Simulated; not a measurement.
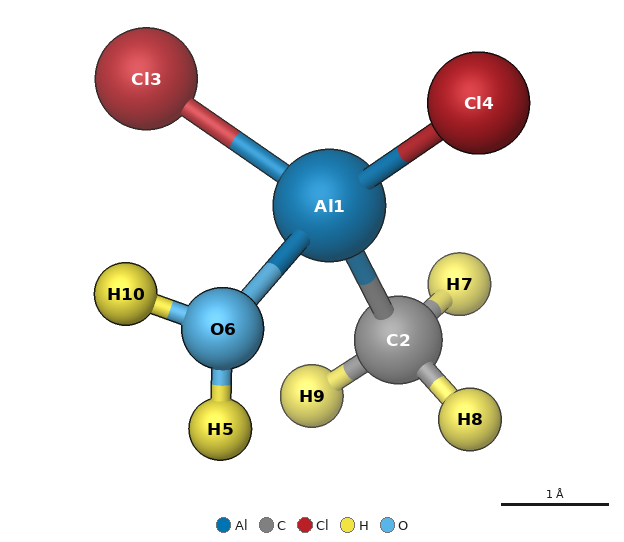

Orthographic view. Depth is shown by fading: the farther an atom, the more it takes the colour of the background. Computed geometry: PBE0-D4/def2-TZVP optimisation.

Write a Z-matrix (Å, degrees) in the order of the atom numbers, with these reference atoms: 2 to 1; 3 to 1, 2; 4 to 1, 2, 3; 5 to 1, 2, 4; 6 to 5, 1, 2; 7 to 2, 1, 6; 8 to 2, 7, 1; 9 to 2, 7, 8; 10 to 6, 5, 1.

```
Al 
C    1   1.942
Cl   1   2.141   2   118.7
Cl   1   2.113   2   118.7   3  -146.2
H    1   2.561   2    83.2   4  -112.7
O    5   0.964   1    43.8   2   180.0
H    2   1.094   1   110.1   6   179.6
H    2   1.095   7   106.5   1  -121.8
H    2   1.094   7   106.9   8  -115.7
H    6   0.968   5   108.5   1   122.4
```

The PBE0-D4/def2-TZVP run behind this (10 atoms in its input) took 89 s (wall time) on 8 threads of Intel Xeon at 2.5 GHz. The host was shared, so the time is rough. The program was a development build.
